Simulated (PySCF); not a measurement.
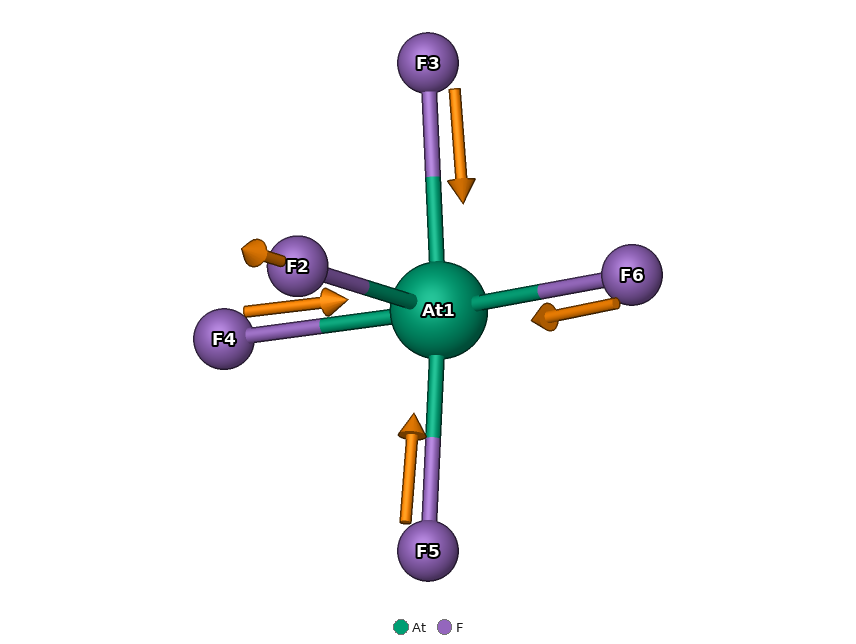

The arrows show one normal mode. Harmonic vibrations computed with RKS-based B3LYP, At def2-SVP with ECP60, F def2-SVP; scalar-relativistic core potentials; density fitting (PySCF 2.14.0) at a stationary point of the same level.

Question: Describe the motion.

Answer: Mostly out-of-phase stretching of 5 At–F bonds.

Question: Estimate its harmonic wavenumber.

Answer: 595 cm⁻¹, symmetry a1 in C4v, infrared intensity 0.9 km/mol; it is mode 9 of 12 counted from the lowest.

Cost: the PySCF run behind this (6 atoms in its input) took 75 s of wall time on 2 threads of Arm Neoverse N1. The host was shared with other jobs, which can slow a run.
